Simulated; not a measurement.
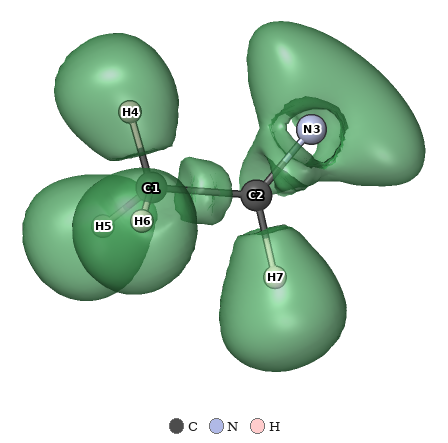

Figure 1: C2H4N (SMILES CC=[N-]) (charge −1). Isosurface of the electron localisation function at 0.75 (green), seen at a tilt. Only the valence region is drawn (cores and ρ < 0.01 e/Å³ removed).

Geometry: r2SCAN-D4/def2-SVPD; the highest occupied orbital lies above zero, a sign that basis and functional describe the outermost electron poorly.

These are results of an electronic-structure code, isolated molecule in a Gaussian basis; Kohn-Sham density functional theory, functional PBE0, not measurements.

```xyz
7

C     0.1942    1.2317   -0.1775
C     0.9578    2.5771   -0.1868
N     0.4851    3.7152   -0.3135
H    -0.8869    1.4108   -0.3036
H     0.5530    0.5656   -0.9901
H     0.3671    0.6833    0.7723
H     2.0997    2.3220   -0.0484
```

**Describe the localisation domains.**

The ELF exceeds this value in one region between bonded C–C atoms (shared pairs), four regions around hydrogen nuclei and one region on N in which the atom's valence shell and bonds are merged.

Values along some short contacts:
C–N (1.24 Å): the ELF peaks at about 0.90 between the atoms; a multiple bond. C–C (1.55 Å): the ELF peaks at about 0.95 between the atoms; a shared electron pair.

Time and hardware: the run behind this (7 atoms in its input) took 6.6 s of wall time on one thread of AMD EPYC (Zen 3). The command was `dft run input.yaml --threads 1 --pin off --max-ram 2610MiB --events-out events.jsonl --progress --plain --runs-dir runs`. The host was shared with other jobs. The program was a development build.
